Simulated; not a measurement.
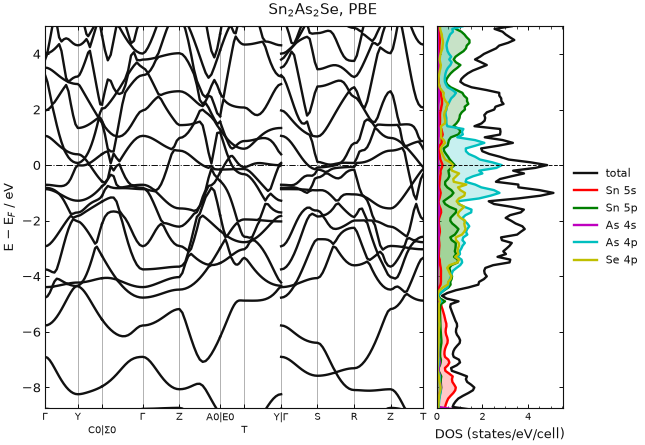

Band structure and density of states. Energies are counted from the Fermi level. The partial curves are projected on Löwdin-orthogonalised atomic shells.

System: Sn₂As₂Se, space group Cmmm, 5 atoms in the cell.

Space group Cmmm (No. 65). a = 5.684 Å, b = 11.280 Å, c = 5.007 Å, α = 90.00°, β = 90.00°, γ = 90.00°
```csv
atom,site,symmetry,x,y,z
Sn,4g,2mm,0.7517,0.0000,0.0000
As,4e,..2/m,0.2500,0.2500,0.0000
Se,2c,mmm,0.5000,0.0000,0.5000
```

Computed with an electronic-structure code: DFT PBE, scalar-relativistic, plane waves, PAW, no spin polarisation, 8×8×8 k mesh.

Question: Is there a gap at the Fermi level?

Answer: A metal: bands cross the Fermi level along this path.

Question: Which states dominate at the Fermi level?

Answer: By projected weight, the states within 0.3 eV of the Fermi level are As 4p (60 %), Se 4p (15 %) and Sn 5p (15 %).

Question: What is the density of states at the Fermi level?

Answer: The density of states at the Fermi level is about 4 per eV and cell (mean within 0.25 eV), or 0.79 per atom.

Question: Which levels at S lie nearest to the Fermi level?

Answer: At S the nearest levels lie 0.09 eV below and 0.12 eV above the Fermi level.

The structure is an invented one, so it need not be a known or stable phase.

Run time: the PBE single point behind this (5 atoms in its input) took 2.7 min of wall time on one thread of Arm Neoverse V1, with a peak memory of 1.1 GiB. Command: `dft run input.yaml --threads 1 --pin off --max-ram 2560MiB --backend cpu --events-out ev --progress --plain --runs-dir out`. The host was shared, so the time is rough. The program was a development build.
